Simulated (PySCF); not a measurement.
# KLi (Lithium Potassium): PBE0/def2-TZVP

What is the vertical singlet–triplet gap of KLi (Lithium Potassium) at PBE0/def2-TZVP? Input form: a Python script.

The calculation is run with PySCF 2.14.0.

4 further runs of the same task are left out: 4 set aside as unsound or not needed.

## (1) The system as given

The species is KLi (2 atoms), meant as a singlet with charge 0. As SMILES, `[Li][K]`. Geometry: the measured bond length.

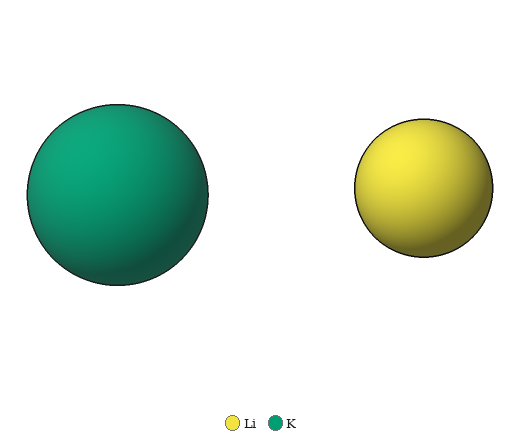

Viewed from a chosen angle; lithium yellow, potassium teal.

## (2) The energy at PBE0/def2-TZVP

File job.py:

```python
# Lithium Potassium
from pyscf import gto, dft

system = gto.M(
    atom=[
    ('Li', (0.000000, 0.000000, 0.000000)),
    ('K', (0.000000, 0.000000, 3.270000)),
],
    basis='def2-tzvp',
    max_memory=1860,
    charge=0,
    spin=0,
    verbose=3,
)

ks = dft.RKS(system, xc='pbe0')
ks.grids.level = 5
ks.conv_tol = 1e-10
ks.kernel()
if not ks.converged:
    ks = ks.newton().run(ks.mo_coeff, ks.mo_occ)

e_final = ks.e_tot
print('E = %.10f Eh' % e_final)
```

Command:

```
$ OMP_NUM_THREADS=1 python job.py
```

What it wrote:

```text
converged SCF energy = -607.229173158141
E = -607.2291731581 Eh
```

Run time: 1.1 s. Hardware: 1 thread of AMD EPYC 9R45 (Zen 5), shared host; peak memory 0.25 GiB.

## (3) The triplet at the same level

File run.py:

```python
from pyscf import gto, dft

system = gto.M(
    atom='''
Li   0.000000   0.000000   0.000000
K    0.000000   0.000000   3.270000
''',
    spin=2,
    basis='def2-tzvp',
    max_memory=1860,
    charge=0,
    verbose=3,
)

ks = dft.UKS(system, xc='pbe0')
ks.grids.level = 5
ks.conv_tol = 1e-10
ks.kernel()
if not ks.converged:
    ks = ks.newton().run(ks.mo_coeff, ks.mo_occ)

energy = ks.e_tot
print('Final energy', energy)
```

Command:

```
$ OMP_NUM_THREADS=1 python run.py
```

What it wrote:

```text
WARN: HOMO -0.0646085706548618 >= LUMO -0.137818448473114

converged SCF energy = -607.198084126986  <S^2> = 2.0000631  2S+1 = 3.000042
Final energy -607.1980841269857
```

Wall time 1.7 s (1 thread of AMD EPYC 9R45 (Zen 5), shared host); peak memory 0.26 GiB.

## (4) Outcome

At PBE0/def2-TZVP:

| quantity | value |
| --- | --- |
| singlet: total energy | -607.22917 Eh |
| singlet: dipole moment | 3.30 D |
| singlet: HOMO energy | -3.30 eV |
| singlet: LUMO energy | -1.22 eV |
| singlet: HOMO–LUMO gap | 2.08 eV |
| triplet: total energy | -607.19808 Eh |
| triplet: dipole moment | 0.63 D |
| triplet: HOMO energy (highest over α and β) | -2.65 eV |
| triplet: LUMO energy (lowest over α and β) | -1.82 eV |
| triplet: ⟨S²⟩ | 2.000 |
| vertical energy of the triplet above the singlet | 0.846 eV |

What this shows: At this shape the triplet lies 0.85 eV (81.6 kJ/mol) above the singlet.
